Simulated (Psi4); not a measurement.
# Excited-state calculation of S2F2

- system: S2F2 (Thio-thionyl fluoride), SMILES FS(F)=S
- method: TDDFT (BHLYP)/6-311+G**, RKS (Psi4 1.11)

The geometry comes from this level: GFN2-xTB.

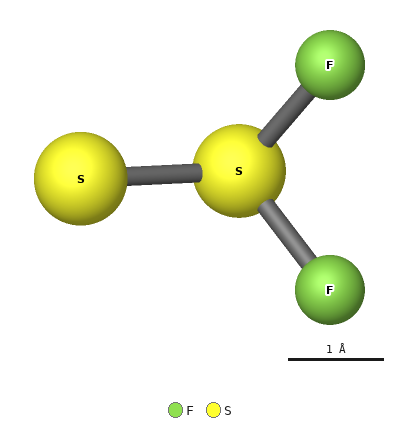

The structure (ball-and-stick view, seen on its broad side).

## Input file (job.inp)
```python
memory 1600 mb

molecule molecule1 {
  0 1
  F      1.44868294     0.64560603     2.33776129
  S     -0.97266093    -0.13836575     0.43658343
  F      0.62933549    -2.69951156    -0.55098745
  S     -1.10537640     2.19225238    -2.22335727
  units au
  symmetry c1
}

set globals {
  basis 6-311+G**
  reference rks
  puream true
  scf_type pk
  dft_radial_points 250
  dft_spherical_points 1202
  save_jk true
}

from psi4.driver.procrouting.response.scf_response import tdscf_excitations
energy_value, wavefunction = energy("bhhlyp", return_wfn=True)
states = tdscf_excitations(wavefunction, states=4, tda=False)
```

Command:
```bash
psi4 job.inp job.out -n 1
```

## Log
```
Psi4 1.11 release

   => Loading Basis Set <=

    Name: 6-311+G**
    Role: ORBITAL
    Keyword: BASIS

         ---------------------------------------------------------
                                   SCF
                              RKS Reference
                        1 Threads,   1525 MiB Core
         ---------------------------------------------------------

  ==> Geometry <==

    Molecular point group: c1
    Full point group: C1

    Geometry (in Bohr), charge = 0, multiplicity = 1:

       Center              X                  Y                   Z               Mass
    ------------   -----------------  -----------------  -----------------  -----------------
         F            1.713151005637     0.384218584151     2.565157747592    18.998403162730
         S           -0.708192864363    -0.399753195849     0.663979887592    31.972071174400
         F            0.893803555637    -2.960899005849    -0.323590992408    18.998403162730
         S           -0.840908334363     1.930864934151    -1.995960812408    31.972071174400

  Running in c1 symmetry.

  Rotational constants: A =      0.25490  B =      0.12547  C =      0.09594 [cm^-1]
  Rotational constants: A =   7641.56152  B =   3761.62989  C =   2876.15557 [MHz]
  Nuclear repulsion =  233.814951940425146

  Charge       = 0
  Multiplicity = 1
  Electrons    = 50
  Nalpha       = 25
  Nbeta        = 25

  ==> Algorithm <==

  SCF Algorithm Type is PK.
  DIIS enabled.
  MOM disabled.
  Fractional occupation disabled.
  Guess Type is SAD.
  Energy threshold   = 1.00e-06
  Density threshold  = 1.00e-06
  Integral threshold = 1.00e-12

  ==> Primary Basis <==

  Basis Set: 6-311+G**
    Blend: 6-311+G**
    Number of shells: 48
    Number of basis functions: 104
    Number of Cartesian functions: 108
    Spherical Harmonics?: true
    Max angular momentum: 2

  ==> DFT Potential <==

   => LibXC <=

    Version 7.1.2

   => Composite Functional: BHANDHLYP <=

    BHandHLYP Hyb-GGA Exchange-Correlation Functional

    Defined through Gaussian implementation.

    Deriv               =              1
    GGA                 =           TRUE
    Meta                =          FALSE

    Exchange Hybrid     =           TRUE
    MP2 Hybrid          =          FALSE

   => Exchange Functionals <=

    0.5000         Becke 88

   => Exact (HF) Exchange <=

    0.5000               HF

   => Correlation Functionals <=

    1.0000   Lee, Yang & Parr

   => LibXC Density Thresholds  <==

    XC_HYB_GGA_XC_BHANDHLYP:  1.00E-15

   => Molecular Quadrature <=

    Radial Scheme          =       TREUTLER
    Pruning Scheme         =           NONE
    Nuclear Scheme         =       TREUTLER

    Blocking Scheme        =         OCTREE
    BS radius alpha        =              1
    Pruning alpha          =              1
    Radial Points          =            250
    Spherical Points       =           1202
    Total Points           =        1155275
    Total Blocks           =           7693
    Max Points             =            256
    Max Functions          =             96
    Weights Tolerance      =       1.00E-15

  ==> Integral Setup <==

  Using in-core PK algorithm.
   Calculation information:
      Number of atoms:                   4
      Number of AO shells:              48
      Number of primitives:             88
      Number of atomic orbitals:       108
      Number of basis functions:       104

      Integral cutoff                 1.00e-12
      Number of threads:                 1

  Performing in-core PK
  Using 29817060 doubles for integral storage.
  We computed 549253 shell quartets total.
  Whereas there are 692076 unique shell quartets.

  ==> DiskJK: Disk-Based J/K Matrices <==

    J tasked:                  Yes
    K tasked:                  Yes
    wK tasked:                  No
    Memory [MiB]:              892
    Schwarz Cutoff:          1E-12

  Cached 10.0% of DFT collocation blocks in 0.233 [GiB].

  Minimum eigenvalue in the overlap matrix is 6.1619848784E-04.
  Reciprocal condition number of the overlap matrix is 9.5843236748E-05.
    Using symmetric orthogonalization.

  ==> Pre-Iterations <==

  SCF Guess: Superposition of Atomic Densities via on-the-fly atomic UHF (no occupation information).

   -------------------------
    Irrep   Nso     Nmo
   -------------------------
     A        104     104
   -------------------------
    Total     104     104
   -------------------------

  ==> Iterations <==

                        Total Energy        Delta E     RMS |[F,P]|

   @RKS iter SAD:  -995.75340455657170   -9.95753e+02   0.00000e+00
   @RKS iter   1:  -995.86626925797907   -1.12865e-01   6.20105e-03 DIIS/ADIIS
   @RKS iter   2:  -995.79037823757722    7.58910e-02   7.21973e-03 DIIS/ADIIS
   @RKS iter   3:  -995.98927168477348   -1.98893e-01   7.87250e-04 DIIS/ADIIS
   @RKS iter   4:  -995.99134474111804   -2.07306e-03   2.01519e-04 DIIS/ADIIS
   @RKS iter   5:  -995.99152871225726   -1.83971e-04   1.40276e-04 DIIS/ADIIS
   @RKS iter   6:  -995.99162855836130   -9.98461e-05   1.55370e-05 DIIS
   @RKS iter   7:  -995.99163157109774   -3.01274e-06   5.42782e-06 DIIS
   @RKS iter   8:  -995.99163202143689   -4.50339e-07   8.33765e-07 DIIS
  Energy and wave function converged.

  ==> Post-Iterations <==

   Electrons on quadrature grid:
      Ntotal   =   49.9999999886 ; deviation = -1.135e-08

    Orbital Energies [Eh]
    ---------------------

    Doubly Occupied:

       1A    -90.293251     2A    -90.093399     3A    -25.348529
       4A    -25.348250     5A     -8.562672     6A     -8.382072
       7A     -6.419966     8A     -6.419598     9A     -6.412961
      10A     -6.241115    11A     -6.235175    12A     -6.233098
      13A     -1.418264    14A     -1.374066    15A     -1.005572
      16A     -0.784571    17A     -0.652355    18A     -0.623720
      19A     -0.600152    20A     -0.554148    21A     -0.551537
      22A     -0.529451    23A     -0.454105    24A     -0.379818
      25A     -0.355325

    Virtual:

      26A     -0.081276    27A     -0.033667    28A      0.010084
      29A      0.026881    30A      0.059467    31A      0.062305
      32A      0.070150    33A      0.088939    34A      0.096561
      35A      0.099345    36A      0.151577    37A      0.224109
      38A      0.238121    39A      0.255002    40A      0.281230
      41A      0.283078    42A      0.302779    43A      0.305889
      44A      0.331940    45A      0.337445    46A      0.339322
      47A      0.355359    48A      0.365828    49A      0.415111
      50A      0.429157    51A      0.593474    52A      0.617658
      53A      0.693812    54A      0.704913    55A      0.802324
      56A      0.833356    57A      0.857777    58A      0.873125
      59A      0.925927    60A      0.989811    61A      0.997302
      62A      1.294517    63A      1.336734    64A      1.397177
      65A      1.430551    66A      1.433344    67A      1.493511
      68A      1.502207    69A      1.692050    70A      1.697345
      71A      1.782192    72A      1.797394    73A      1.843123
      74A      1.889330    75A      2.016051    76A      2.075623
      77A      3.885393    78A      3.888837    79A      3.899625
      80A      3.899963    81A      3.904709    82A      3.912812
      83A      3.923357    84A      3.952602    85A      4.143530
      86A      4.201491    87A      6.401364    88A      6.479593
      89A      6.492555    90A      6.505775    91A      6.535091
      92A      6.614965    93A      7.869542    94A      8.035544
      95A     17.533696    96A     17.533899    97A     17.557680
      98A     17.655852    99A     17.657916   100A     17.771945
     101A     67.429958   102A     67.451621   103A    189.992993
     104A    190.172217

    Final Occupation by Irrep:
              A
    DOCC [    25 ]
    NA   [    25 ]
    NB   [    25 ]

  @RKS Final Energy:  -995.99163202143689

   => Energetics <=

    Nuclear Repulsion Energy =            233.8149519404251464
    One-Electron Energy =               -1842.4548657300147170
    Two-Electron Energy =                 649.8138588371073183
    DFT Exchange-Correlation Energy =     -37.1655770689545619
    Empirical Dispersion Energy =           0.0000000000000000
    VV10 Nonlocal Energy =                  0.0000000000000000
    Total Energy =                       -995.9916320214368852

Computation Completed

Properties will be evaluated at   0.000000,   0.000000,   0.000000 [a0]

Properties computed using the SCF density matrix

 Multipole Moments:

 ------------------------------------------------------------------------------------
     Multipole            Electronic (a.u.)      Nuclear  (a.u.)        Total (a.u.)
 ------------------------------------------------------------------------------------

 L = 1.  Multiply by 2.5417464519 to convert [e a0] to [Debye]
 Dipole X            :          0.5327046           -1.3230281           -0.7903236
 Dipole Y            :         -1.0946041            1.3076640            0.2130599
 Dipole Z            :          1.1173001           -1.1375940           -0.0202939
 Magnitude           :                                                    0.8187904

 ------------------------------------------------------------------------------------

	total time  =         28 seconds =       0.47 minutes

******************************************************************************************
**********                               WARNING                                **********
**********       The names of excited state variables changed between 1.5       **********
**********     and 1.6. For a quick solution, remove the symmetry specifier     **********
**********   from the variable name. For full details, see 'Notes on Psivars'   **********
**********                        in the documentation.                         **********
******************************************************************************************

         ---------------------------------------------------------
                         TDSCF excitation energies
         ---------------------------------------------------------

  ==> Options <==

     Residual threshold  : 1.0000e-04
     Initial guess       : denominators
     Reference           : RHF
     Solver type         : RPA (Hamiltonian)

  ==> Requested Excitations <==

      4 singlet states with A symmetry

  ==> Seeking the lowest 4 singlet states with A symmetry

                        Generalized Hamiltonian Solver

  ==> Options <==

    Max number of iterations        = 60
    Eigenvector tolerance           = 1.0000e-04
    Max number of expansion vectors = 800

  => Iterations <=
                              Max[D[value]]     Max[|R|]   # vectors
  HamiltonianSolver iter   1:   2.42391e-01  2.29462e-01     16
  HamiltonianSolver iter   2:   1.35468e-02  8.76904e-02     24
  HamiltonianSolver iter   3:   1.94422e-03  3.32839e-02     32
  HamiltonianSolver iter   4:   1.71502e-04  8.24647e-03     40
  HamiltonianSolver iter   5:   7.61219e-06  2.16806e-03     48
  HamiltonianSolver iter   6:   5.69099e-07  6.72967e-04     56
  HamiltonianSolver iter   7:   6.39990e-08  1.83060e-04     62
  HamiltonianSolver iter   8:   4.83459e-09  5.44225e-05     66      Converged

******************************************************************************************
**********                               WARNING                                **********
**********  Length-gauge rotatory strengths are **NOT** gauge-origin invariant  **********
******************************************************************************************

                                    Excitation Energy         Total Energy        Oscillator Strength             Rotatory Strength
     #   Sym: GS->ES (Trans)        au              eV              au          au (length)    au (velocity)    au (length)    au (velocity)
    ---- -------------------- --------------- --------------- --------------- --------------- --------------- --------------- ---------------
     1        A->A (1 A)       0.14410         3.92127        -995.84753       0.0051          0.0095          0.0002          0.0001
     2        A->A (1 A)       0.18540         5.04499        -995.80623       0.0091          0.0058          0.0001          0.0001
     3        A->A (1 A)       0.21614         5.88144        -995.77549       0.0023          0.0024         -0.0003         -0.0003
     4        A->A (1 A)       0.22672         6.16937        -995.76491       0.0818          0.0557          0.0009          0.0008

Contributing excitations and de-excitations
Only contributions with abs(coeff) > 1.00e-01 will be printed:

Excited State    1 (1 A):   0.14410 au   316.18 nm f = 0.0051
  Sums of squares: Xssq =  1.004626e+00; Yssq =  4.625668e-03; Xssq - Yssq =  1.000000e+00
     25a  ->  26a     0.994794 (98.961%)

Excited State    2 (1 A):   0.18540 au   245.76 nm f = 0.0091
  Sums of squares: Xssq =  1.002909e+00; Yssq =  2.908633e-03; Xssq - Yssq =  1.000000e+00
     24a  ->  26a     0.760990 (57.911%)
     25a  ->  27a    -0.641397 (41.139%)

Excited State    3 (1 A):   0.21614 au   210.81 nm f = 0.0023
  Sums of squares: Xssq =  1.002711e+00; Yssq =  2.711068e-03; Xssq - Yssq =  1.000000e+00
     24a  ->  27a    -0.984319 (96.888%)

Excited State    4 (1 A):   0.22672 au   200.97 nm f = 0.0818
  Sums of squares: Xssq =  1.011236e+00; Yssq =  1.123592e-02; Xssq - Yssq =  1.000000e+00
     23a  ->  27a     0.176985 ( 3.132%)
     24a  ->  26a    -0.480420 (23.080%)
     25a  ->  27a    -0.581320 (33.793%)
     25a  ->  28a     0.563755 (31.782%)
     25a  ->  31a     0.173830 ( 3.022%)
     25a  ->  32a    -0.118806 ( 1.411%)
     25a  ->  33a    -0.110330 ( 1.217%)

******************************************************************************************
**********                               WARNING                                **********
**********       The names of excited state variables changed between 1.5       **********
**********     and 1.6. For a quick solution, remove the symmetry specifier     **********
**********   from the variable name. For full details, see 'Notes on Psivars'   **********
**********                        in the documentation.                         **********
******************************************************************************************

    Psi4 run time: 0:02:20.08
```

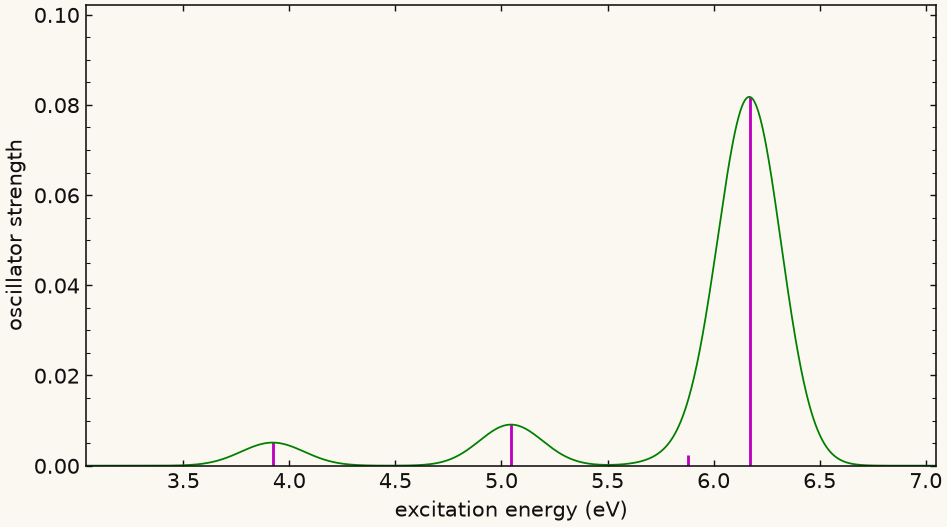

Computed excitations as sticks (degenerate states added up, dark ones marked on the axis), with a Gaussian envelope of 0.35 eV full width at half maximum, scaled to the tallest. Of the 4 states the lowest lies at 3.92 eV (f = 0.005); the strongest line is at 6.17 eV, or 201 nm (f = 0.082).

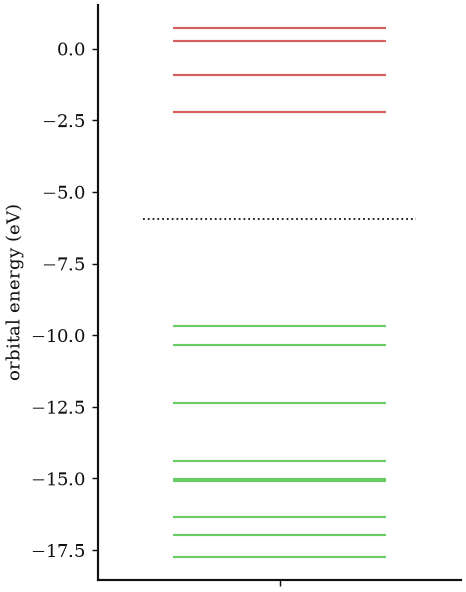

Orbital energies near the frontier; the dotted line parts filled from empty levels, and levels within 0.02 eV of each other stand side by side. Highest filled −9.67 eV, lowest empty −2.21 eV, 7.46 eV apart.

## Key numbers

- outcome: converged
- total energy: −995.991632 hartree
- basis functions: 104
- HOMO: −9.67 eV
- LUMO: −2.21 eV
- dipole moment: 2.08 D
- lowest excitation: 3.92 eV
- hardware: 1 thread of Intel Xeon @ 2.90GHz (Ice Lake), 16 GiB of memory available, shared host
- wall time: 2.4 min
- peak memory: 0.79 GiB
